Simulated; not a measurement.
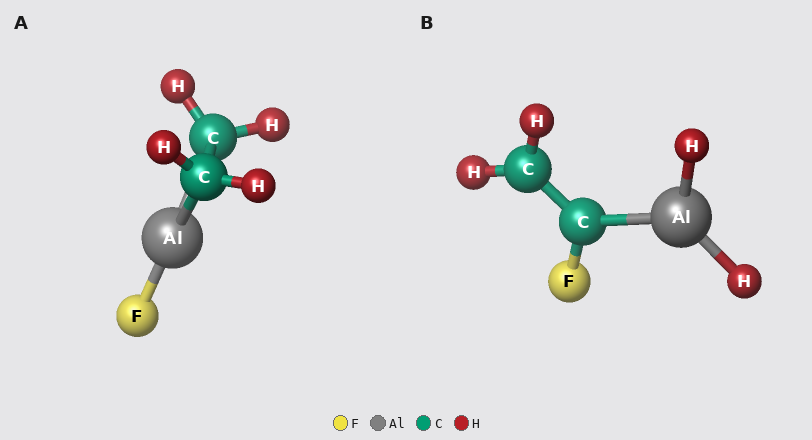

2 stationary structures of one formula. Geometries: PBE0-D4/def2-TZVP. Electronic energies: RHF-CCSD(T) (frozen core)/def2-TZVPP, without zero-point energy. No frequency run is at hand to confirm each as a minimum. Each is one conformer, not always the lowest.

> Which is lowest in energy, and by how much?

A is lowest (C2v); B lies 1.704 eV above it (Cs).

Give E(B) − E(A) in eV at these levels too: PBE-D4/def2-TZVPP; r2SCAN-D4/def2-TZVPP; PBE0-D4/def2-TZVPP; B3LYP-D4/def2-TZVPP; PBE0-D4/def2-TZVP; ωB97M-V/def2-TZVPP; RHF-CCSD(T) (frozen core)/def2-TZVPP.

```tsv
level	E(B) − E(A) (eV)
PBE-D4/def2-TZVPP	+1.653
r2SCAN-D4/def2-TZVPP	+1.735
PBE0-D4/def2-TZVPP	+1.721
B3LYP-D4/def2-TZVPP	+1.536
PBE0-D4/def2-TZVP	+1.703
ωB97M-V/def2-TZVPP	+1.671
RHF-CCSD(T) (frozen core)/def2-TZVPP	+1.704
```

Cost: 14 timed runs behind this (inputs of 8 atoms) needed 1.9 to 52 s of wall time each (median 4.1 s), on 2 threads of Arm Neoverse V1. The hosts were shared, and the program was a development build.
